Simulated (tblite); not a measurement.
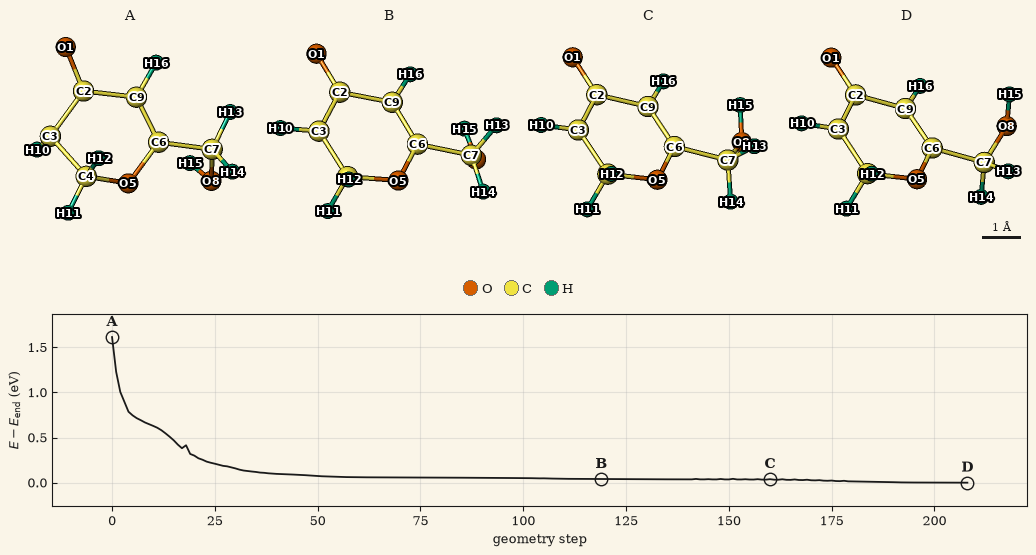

Frames of a relaxation of C6H7O3 (multiplicity 2), marked on the history of the run. A ball-and-stick model, seen from a free direction.

Theory: GFN2-xTB geometry optimisation, gas phase in tblite. 

Describe the path.

Answer. The largest move after the best rigid fit is that of H15, 2.49 Å. By element the largest moves are H 2.49 Å, O 1.53 Å, C 0.73 Å. Near-neighbour distances that change, for instance: C3–C4 1.539 → 1.472 Å, C2–C3 1.487 → 1.423 Å, O5–C6 1.398 → 1.348 Å, C3–H10 1.120 → 1.078 Å. Among the angles between lasting bonds that change: C2–C3–C4 103.5° → 123.2°, O5–C6–C7 121.5° → 111.1°, C2–C3–H10 109.8° → 119.6°. Groups turn about C6–C7 by about 130°. After 208 geometry steps the energy has fallen by 1.613 eV. Cost: 1.4 s on 1 thread of Arm Neoverse V1, on a shared host. From step 0 to 119: H10 moves most (1.75 Å), energy −1.574 eV. From step 119 to 160: H15 moves most (0.84 Å), energy −0.001 eV. From step 160 to 208: H15 moves most (0.75 Å), energy −0.039 eV.
